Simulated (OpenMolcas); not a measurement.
# BNH3ClO (SMILES NB(O)Cl), step by step, part 2 of 2

OpenMolcas 26.06.

### Step 5. A geometry optimisation at CASSCF(6,4)/ANO-RCC-VDZP (DKH2, RICD fitting) (run 16)

Input file geom.xyz:

```xyz
7

N     -0.520100     0.976200    -0.014400
B      0.060900    -0.288100    -0.083300
O      1.097000    -0.622600     0.732400
Cl    -0.570000    -1.477100    -1.260400
H     -1.284200     1.257300    -0.599100
H     -0.194300     1.671700     0.633400
H      1.410800    -1.517400     0.591500
```

Input file step16.input:

```
* BClH3NO CASSCF

&GATEWAY
 Coord=geom.xyz
 Basis=ANO-RCC-VDZP
 Group=NoSym
 RICD
>>> COPY $CurrDir/step2.RasOrb $Project.RasOrb
>>> EXPORT MOLCAS_MAXITER=40
>>> Do While

&SEWARD

&RASSCF
 FileOrb=$Project.RasOrb
 Spin=1
 Nactel=6 0 0
 Inactive=17
 Ras2=4
 OrbListing=Nothing
 OrbAppear=Compact

&SLAPAF
>>> EndDo
```

The run is started by

```
$ export MOLCAS_MEM=1860
$ pymolcas step16.input > step16.log
```

Log:

```text
--- Start Module: gateway ---

                                              &GATEWAY

                       available to each process: 1.9 GB of memory, 1 thread

++    Symmetry information:
      ---------------------

                    Character Table for C1

                             E
                    a        1  x, y, xy, Rz, z, xz, Ry, yz, Rx, I
--

++    Basis set information:
      ----------------------

      Basis set label: N.ANO-RCC...3S2P1D.

      Electronic valence basis set:
      ------------------
      Associated Effective Charge   7.000000 au
      Associated Actual Charge      7.000000 au
      Nuclear Model: Point charge

      Shell  nPrim  nBasis  Cartesian Spherical Contaminant
         s      14       3        X
         p       9       2        X
         d       4       1                 X

      Basis set label: B.ANO-RCC...3S2P1D.

      Electronic valence basis set:
      ------------------
      Associated Effective Charge   5.000000 au
      Associated Actual Charge      5.000000 au
      Nuclear Model: Point charge

      Shell  nPrim  nBasis  Cartesian Spherical Contaminant
         s      14       3        X
         p       9       2        X
         d       5       1                 X

      Basis set label: O.ANO-RCC...3S2P1D.

      Electronic valence basis set:
      ------------------
      Associated Effective Charge   8.000000 au
      Associated Actual Charge      8.000000 au
      Nuclear Model: Point charge

      Shell  nPrim  nBasis  Cartesian Spherical Contaminant
         s      14       3        X
         p       9       2        X
         d       4       1                 X

      Basis set label: CL.ANO-RCC...4S3P1D.

      Electronic valence basis set:
      ------------------
      Associated Effective Charge  17.000000 au
      Associated Actual Charge     17.000000 au
      Nuclear Model: Point charge

      Shell  nPrim  nBasis  Cartesian Spherical Contaminant
         s      17       4        X
         p      12       3        X
         d       5       1                 X

      Basis set label: H.ANO-RCC...2S1P.

      Electronic valence basis set:
      ------------------
      Associated Effective Charge   1.000000 au
      Associated Actual Charge      1.000000 au
      Nuclear Model: Point charge

      Shell  nPrim  nBasis  Cartesian Spherical Contaminant
         s       8       2        X
         p       4       1        X
--

++    Molecular structure info:
      -------------------------

                    ************************************************
                    **** Cartesian Coordinates / bohr, angstrom ****
                    ************************************************

     Center  Label                x              y              z                     x              y              z
        1      N1              -0.982847       1.844751      -0.027212             -0.520100       0.976200      -0.014400
        2      B2               0.115084      -0.544430      -0.157414              0.060900      -0.288100      -0.083300
        3      O3               2.073030      -1.176543       1.384035              1.097000      -0.622600       0.732400
        4      CL4             -1.077144      -2.791314      -2.381811             -0.570000      -1.477100      -1.260400
        5      H5              -2.426786       2.375953      -1.132135             -1.284200       1.257300      -0.599100
        6      H6              -0.367174       3.159055       1.196953             -0.194300       1.671700       0.633400
        7      H7               2.666026      -2.867470       1.117773              1.410800      -1.517400       0.591500

                    ***************************************
                    *    InterNuclear Distances / bohr    *
                    ***************************************

               1 N1            2 B2            3 O3            4 CL4           5 H5            6 H6
    1 N1       0.000000
    2 B2       2.632601        0.000000
    3 O3       4.523076        2.570833        0.000000
    4 CL4      5.200589        3.379029        5.168431        0.000000
    5 H5       1.894200        3.992471        6.260965        5.484877        0.000000
    6 H6       1.898691        3.972743        4.978655        6.979864        3.206229        0.000000
    7 H7       6.068796        3.678304        1.811567        5.124861        7.648026        6.747265

               7 H7
    7 H7       0.000000

                    *******************************************
                    *    InterNuclear Distances / angstrom    *
                    *******************************************

               1 N1            2 B2            3 O3            4 CL4           5 H5            6 H6
    1 N1       0.000000
    2 B2       1.393113        0.000000
    3 O3       2.393509        1.360426        0.000000
    4 CL4      2.752033        1.788105        2.735016        0.000000
    5 H5       1.002367        2.112724        3.313160        2.902472        0.000000
    6 H6       1.004744        2.102285        2.634591        3.693585        1.696663        0.000000
    7 H7       3.211469        1.946475        0.958640        2.711960        4.047161        3.570499

               7 H7
    7 H7       0.000000

[... 89 lines left out ...]
      Nuclear repulsion energy =  144.73537205
[... 68 lines left out ...]
                                         RASSCF iterations: Energy and convergence statistics
[... 9 lines left out ...]
      Convergence after 50 iterations
[... 7 lines left out ...]
      Note: transformation to natural orbitals
[... 2 lines left out ...]
      printout of CI-coefficients larger than  0.05 for root  1
      energy=    -616.988735
      conf/sym  1111     Coeff  Weight
[... 3 lines left out ...]
      Natural orbitals and occupation numbers for root  1
[... 3 lines left out ...]
      *                                                    Final results                                                     *
[... 2 lines left out ...]
++    Final optimization conditions:
[... 3 lines left out ...]
      RASSCF energy for state  1                   -616.98873475
[... 9 lines left out ...]
      Final state energy(ies):
[... 2 lines left out ...]
::    RASSCF root number  1 Total energy:   -616.98873475
      Von Neumann Entropy (Root   1) =  0.07118
[... 28 lines left out ...]
      Dipole Moment (debye):
[... 51 lines left out ...]
      Natural orbitals for root   1 are written to the RASORB.1 file
      Spin density orbitals for root   1 are written to the SPDORB.1 file
[... 84 lines left out ...]
 Convergence test a la Schlegel.
 Convergence criterion on gradient/para.<=: 3.0E-04
 Convergence criterion on step/parameter<=: 3.0E-04
 Convergence criterion on energy change <=: 0.0E+00
[... 17 lines left out ...]
  force constant weighted redundant internal coordinates.
[... 16 lines left out ...]
Iter      Energy       Change     Norm      Max    Element    Max     Element     Final Energy Update Update   Index
[... 4 lines left out ...]
       +  Value      Threshold Converged? +  Value      Threshold Converged? +
[... 6 lines left out ...]
 Convergence not reached yet!
[... 111 lines left out ...]
Iter      Energy       Change     Norm      Max    Element    Max     Element     Final Energy Update Update   Index
[... 5 lines left out ...]
       +  Value      Threshold Converged? +  Value      Threshold Converged? +
[... 6 lines left out ...]
 Convergence not reached yet!
[... 60 lines left out ...]
Iter      Energy       Change     Norm      Max    Element    Max     Element     Final Energy Update Update   Index
[... 6 lines left out ...]
       +  Value      Threshold Converged? +  Value      Threshold Converged? +
[... 6 lines left out ...]
 Convergence not reached yet!
[... 60 lines left out ...]
Iter      Energy       Change     Norm      Max    Element    Max     Element     Final Energy Update Update   Index
[... 7 lines left out ...]
       +  Value      Threshold Converged? +  Value      Threshold Converged? +
[... 6 lines left out ...]
 Convergence not reached yet!
[... 60 lines left out ...]
Iter      Energy       Change     Norm      Max    Element    Max     Element     Final Energy Update Update   Index
[... 8 lines left out ...]
       +  Value      Threshold Converged? +  Value      Threshold Converged? +
[... 6 lines left out ...]
 Convergence not reached yet!
[... 60 lines left out ...]
Iter      Energy       Change     Norm      Max    Element    Max     Element     Final Energy Update Update   Index
[... 9 lines left out ...]
       +  Value      Threshold Converged? +  Value      Threshold Converged? +
[... 6 lines left out ...]
 Convergence not reached yet!
[... 60 lines left out ...]
Iter      Energy       Change     Norm      Max    Element    Max     Element     Final Energy Update Update   Index
[... 10 lines left out ...]
       +  Value      Threshold Converged? +  Value      Threshold Converged? +
[... 6 lines left out ...]
 Geometry is converged in   7 iterations to a Minimum Structure
[... 7 lines left out ...]
  Geometrical information of the final structure
[... 2 lines left out ...]
  NOTE: on convergence the final predicted structure will be printed here.
[... 3 lines left out ...]
 * Nuclear coordinates of the final structure / bohr     *
[... 11 lines left out ...]
 * Nuclear coordinates of the final structure / angstrom *
[... 118 lines left out ...]
      Nuclear repulsion energy =  144.63444072
[... 45 lines left out ...]
++    Optimization specifications:
      ----------------------------

      RASSCF algorithm: LK RI/DF
      Maximum number of macro iterations       200
      Maximum number of SX iterations          100
      Threshold for RASSCF energy            1.000E-08
      Threshold for max MO rotation          1.000E-01
      Threshold for max BLB element          1.000E-04
      Level shift parameter                  5.000E-01
      Make Quasi-Newton update
--
      Starting CI array(s) will be read from file

      File JOBOLD not found -- use JOBIPH.
      The MO-coefficients are taken from the file:
      JOBIPH
      Title:(No title given)

      Total molecular charge    0.00

      ************************************************************************************************************************
      *                                            Wave function control section                                             *
      ************************************************************************************************************************

                                         RASSCF iterations: Energy and convergence statistics
                                         ----------------------------------------------------

          iter iter root      energy       change     param      element    value   shift minimum  type update hh:mm:ss
 Nr of preliminary CI iterations:   1
        1   1   11    1  -616.98943224    0.00E+00  -1.49E-04   20  71 1 -1.06E-04*  0.00   0.00    SX    NO    0:00:00
        2   1    9    1  -616.98943231   -6.93E-08* -1.05E-04    8  21 1  5.70E-05   0.00   0.00    SX    NO    0:00:00
        3   1    8    1  -616.98943232   -6.26E-09  -8.17E-05    8  21 1  3.76E-05   0.00   0.00    SX    NO    0:00:00
        4   1    8    1  -616.98943232   -1.30E-09  -6.71E-05    8  21 1  2.75E-05   0.00   0.00    SX    NO    0:00:00
      Convergence after  4 iterations
        5   1    8    1  -616.98943232   -4.98E-10  -6.71E-05    8  21 1  1.95E-05   0.00   0.00    SX    NO    0:00:00

      ************************************************************************************************************************
                                                      Wave function printout:
                       occupation of active orbitals, and spin coupling of open shells (u,d: Spin up or down)
      ************************************************************************************************************************

      Note: transformation to natural orbitals
      has been made, which may change the order of the CSFs.

      printout of CI-coefficients larger than  0.05 for root  1
      energy=    -616.989432
      conf/sym  1111     Coeff  Weight
             1  2220   0.99564 0.99129
             3  2202  -0.09264 0.00858

      Natural orbitals and occupation numbers for root  1
      sym 1:   1.999996   1.999757   1.982837   0.017411

      ************************************************************************************************************************
      *                                                    Final results                                                     *
      ************************************************************************************************************************

++    Final optimization conditions:
      ------------------------------

      Average CI energy                            -616.98943232
      RASSCF energy for state  1                   -616.98943232
      Super-CI energy                                -0.00000000
      RASSCF energy change                           -0.00000000
      Max change in MO coefficients              -5.822E-05
      Max non-diagonal density matrix element    -6.713E-05
      Maximum BLB matrix element                  1.948E-05
      (orbital pair   8,  21 in symmetry   1)
      Norm of electronic gradient            2.177E-05
--

      Final state energy(ies):
      ------------------------

::    RASSCF root number  1 Total energy:   -616.98943232
      Von Neumann Entropy (Root   1) =  0.07208

      Mulliken population analysis for root number:  1
      -----------------------------------------------

++    Molecular charges:
      ------------------

      Mulliken charges per centre
      ---------------------------

                N1      B2      O3      CL4     H5      H6      H7
      Total    6.9754  4.4429  8.3041 17.3171  1.0025  1.0116  0.9465

      N-E      0.0246  0.5571 -0.3041 -0.3171 -0.0025 -0.0116  0.0535

      Total electronic charge=   40.000000

      Total            charge=   -0.000000
--

      Expectation values of various properties for root number:  1
      -----------------------------------------------------------

++    Molecular properties:
      ---------------------

      Charge (e):
                      =   -0.0000
      Dipole Moment (debye):
      Origin of the operator (angstrom)=   -0.1163   -0.6294   -0.4246
                   X= -1.4337E-01               Y=  1.1877E+00               Z=  6.3991E-01           Total=  1.3567E+00
      Quadrupole Moment (debye*angstrom):
      Origin of the operator (angstrom)=   -0.1163   -0.6294   -0.4246
                  XX= -3.0020E+01              XY= -4.3535E+00              XZ= -2.4857E-01              YY= -2.5489E+01
                  YZ= -4.6843E-01              ZZ= -3.2479E+01
      In traceless form (debye*angstrom)
                  XX= -1.0362E+00              XY= -6.5303E+00              XZ= -3.7285E-01              YY=  5.7607E+00
                  YZ= -7.0264E-01              ZZ= -4.7244E+00
--

      LoProp population analysis for root number:  1
      -----------------------------------------------

++    LoProp analysis:
      ----------------

++    Static properties:
      ------------------

      LoProp Charges per center

                   N1       B2       O3       CL4      H5       H6       H7
      Nuclear      7.0000   5.0000   8.0000  17.0000   1.0000   1.0000   1.0000
      Electronic  -7.5005  -4.5691  -8.5729 -17.2110  -0.7530  -0.7550  -0.6386

      Total       -0.5005   0.4309  -0.5729  -0.2110   0.2470   0.2450   0.3614
--

      Natural Bond Order analysis for root number:  1

++    Natural Bond Order analysis
      ---------------------------
      Based on LoProp computed density
      -------------------------------------------------------------------------------------
      Atom A       Atom B       Bond Order
      -------------------------------------------------------------------------------------
      NBO located      1.002 non-bonded electrons on atom N1
      NBO located      0.992 non-bonded electrons on atom B2
      NBO located      0.998 non-bonded electrons on atom O3
      NBO located      0.999 non-bonded electrons on atom CL4
      NBO located      1.000 non-bonded electrons on atom CL4
      NBO located      1.000 non-bonded electrons on atom CL4
      NBO located      1.000 non-bonded electrons on atom CL4
      NBO located      1.000 non-bonded electrons on atom CL4
      The remaining   14.260 electrons are to be considered as diffuse
--

--

      Average orbitals are written to the RASORB file
      Natural orbitals for root   1 are written to the RASORB.1 file
      Spin density orbitals for root   1 are written to the SPDORB.1 file

--- Stop Module: last_energy /rc=_RC_ALL_IS_WELL_ ---
--- Module last_energy spent 3 seconds ---

>>> END DO

.##################.
.# Happy landing! #.
.##################.

    Timing: Wall=70.94 User=66.24 System=4.60
```

Wall time 71 s (1 thread of Intel Xeon Platinum 8375C at 2.90GHz (Ice Lake), shared host).

Step by step:

| step | energy from the first frame kept (eV) | largest force (eV/Å) |
| --- | --- | --- |
| 0 | 0.0000 | 0.9575 |
| 1 | -0.0147 | 0.3549 |
| 2 | -0.0147 | 0.2978 |
| 3 | -0.0184 | 0.1147 |
| 4 | -0.0188 | 0.0692 |
| 5 | -0.0189 | 0.0391 |
| 6 | -0.0190 | 0.0159 |

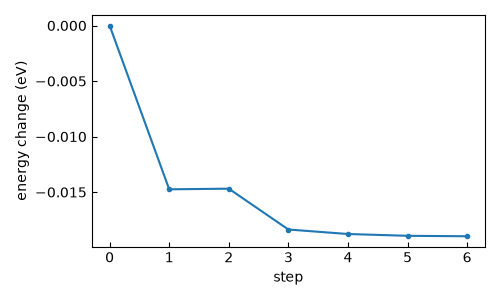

Energy along the run.

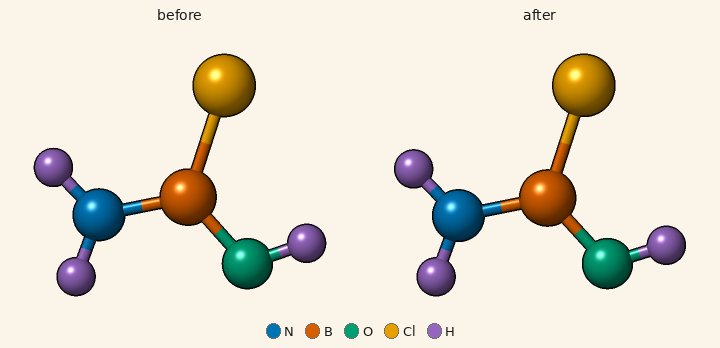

Before and after, at one scale.

After the run. Bond lengths: N1–B2 1.392 Å, B2–O3 1.354 Å, B2–Cl4 1.802 Å, N1–H5 0.992 Å, N1–H6 0.994 Å, O3–H7 0.943 Å. Angles: N1–B2–O3 121.3°, N1–B2–Cl4 119.1°, O3–B2–Cl4 119.5°, B2–N1–H5 122.9°, B2–N1–H6 121.6°, B2–O3–H7 115.3°, H5–N1–H6 115.2°.

### Step 6. The series

| run | level | swaps | integral approximation | partner | energy (Eh) | dipole moment (D) of the reference | wall time |
| --- | --- | --- | --- | --- | --- | --- | --- |
| 1 | HF/ANO-RCC-MB (DKH2) | – | none | base | -616.682118 | 1.45 | 2.8 s |
| 2 | CASSCF(6,4)/ANO-RCC-VDZP (DKH2, RICD fitting, 3 states averaged) | 1 | RICD | base | -616.972822 | 1.51 | 11 s |
| 3 | CASPT2[IPEA 0](6,4)/ANO-RCC-VDZP (DKH2, RICD fitting, ipea shift 0 Eh, pt2 variant SS, 3 states averaged, second multiplicity 3) | 0 | RICD | base | -617.570476 | – | 13 s |
| 4 | CASPT2(6,4)/ANO-RCC-VDZP (DKH2, RICD fitting, ipea shift 0.25 Eh, pt2 variant SS, real shift 0.2 Eh) | 0 | RICD | B2–O3 1.70 Å | -617.504941 | 2.35 | 14 s |
| 5 | CASPT2(6,4)/ANO-RCC-VDZP (DKH2, RICD fitting, fock type G3, ipea shift 0.25 Eh, pt2 variant XDW, 3 states averaged) | 0 | RICD | base | -617.571451 | 1.51 | 7.8 s |
| 6 | CASPT2(6,4)/ANO-RCC-VDZP (DKH2, RICD fitting, ipea shift 0.25 Eh, pt2 variant XDW, 3 states averaged, weight exponent 100) | 0 | RICD | triplet | -617.286469 | 6.50 | 8.4 s |
| 7 | CASPT2[IPEA 0.15](6,4)/ANO-RCC-VDZP (DKH2, RICD fitting, ipea shift 0.15 Eh, pt2 variant XMS, 3 states averaged, sigma1 shift 0.2) | 0 | RICD | base | -617.578133 | 1.80 | 29 s |
| 8 | PC-NEVPT2(6,4)/ANO-RCC-VDZP (DKH2, RICD fitting, pt2 variant QD-PC-NEVPT2, 3 states averaged) | 0 | RICD | base | -617.570837 | 1.51 | 6.6 s |
| 9 | CASSCF(6,4)/ANO-RCC-VDZP (DKH2, RICD fitting, PCM tetrahydrofuran, 3 states averaged) | 0 | RICD | base | -616.984711 | 1.76 | 51 s |
| 10 | MC-PDFT[ftBLYP](6,4)/ANO-RCC-VDZP (DKH2, RICD fitting, 3 states averaged) | 0 | RICD | base | -618.647676 | 1.51 | 7.5 s |
| 11 | CASSCF(6,4)/ANO-RCC-VDZP (DKH2, RICD fitting, root 3, 3 states averaged) | 0 | RICD | base | -616.554165 | – | 11 s |
| 12 | RASSCF(6,6)/ANO-RCC-VDZP (DKH2, RICD fitting, 3 states averaged) | 0 | RICD | base | -616.969336 | 0.69 | 32 s |
| 13 | MC-PDFT[ftLSDA](6,4)/ANO-RCC-VDZP (DKH2, RICD fitting, 3 states averaged) | 0 | RICD | base | -616.698757 | – | 6.9 s |
| 14 | MC-PDFT[tPBE](6,4)/ANO-RCC-VDZP (DKH2, RICD fitting) | 0 | RICD | base | -618.170520 | 1.25 | 26 s |
| 15 | CASSCF(6,4)/ANO-RCC-VDZP (DKH2, RICD fitting, 3 states averaged) | 0 | RICD | base | -616.972822 | 1.51 | 6 s |
| 16 | CASSCF(6,4)/ANO-RCC-VDZP (DKH2, RICD fitting) | 0 | RICD | base | -616.989432 | 1.36 | 71 s |

### Step 7. Results

What follows sums up all 2 parts.

| quantity | value |
| --- | --- |
| run 16, CASSCF(6,4)/ANO-RCC-VDZP: total energy at the end | -616.98943 Eh |
| run 16, CASSCF(6,4)/ANO-RCC-VDZP: dipole moment (CASSCF density) | 1.36 D |
| energy change from gas to solvent at fixed shape | -0.324 eV |

The solvent model (PCM, tetrahydrofuran) lowers the energy by 0.32 eV (−7.5 kcal/mol) at the same shape. It holds the electrostatic part alone, without cavity or dispersion terms. In run 1 the basis is minimal, so the values are rough. All runs together took 5.1 min, the longest 71 s.
